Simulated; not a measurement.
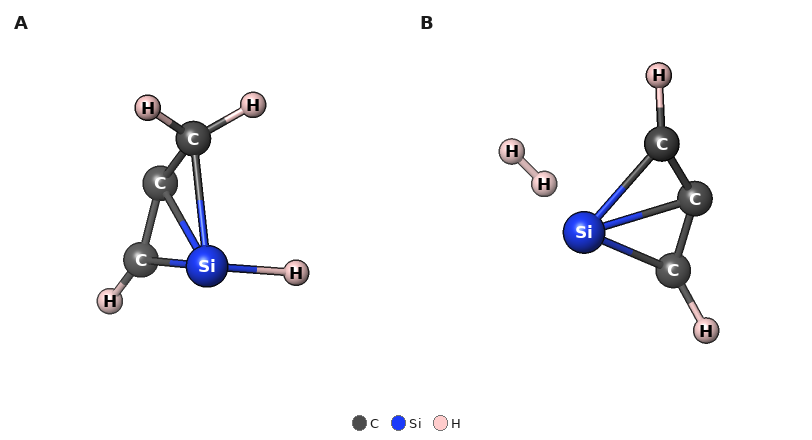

2 stationary structures of one formula. Geometries: PBE0-D4/def2-TZVP. Electronic energies: ωB97M-V/def2-TZVPP, without zero-point energy. No frequency run is at hand to confirm each as a minimum. Each is one conformer, not always the lowest.

### Which structure is the most stable?

A is lowest (C1); B lies 167.9 kJ/mol above it (C1).

Give E(B) − E(A) in kJ/mol at these levels too: r2SCAN-D4/def2-TZVPP; ωB97M-V/def2-TZVPP; PBE0-D4/def2-TZVP; PBE0-D4/def2-TZVPP; RHF-CCSD(T) (frozen core)/def2-TZVPP; B3LYP-D4/def2-TZVPP; PBE-D4/def2-TZVPP.

```csv
level,E(B) − E(A) (kJ/mol)
r2SCAN-D4/def2-TZVPP,+169.5
ωB97M-V/def2-TZVPP,+167.9
PBE0-D4/def2-TZVP,+176.0
PBE0-D4/def2-TZVPP,+176.1
RHF-CCSD(T) (frozen core)/def2-TZVPP,+174.0
B3LYP-D4/def2-TZVPP,+167.3
PBE-D4/def2-TZVPP,+163.9
```

Time and hardware: 14 timed runs behind this (inputs of 8 atoms) took 2.1 to 60 s of wall time each (median 5.4 s), on 2 threads of Arm Neoverse V1. The hosts were shared with other jobs. The program was a development build.
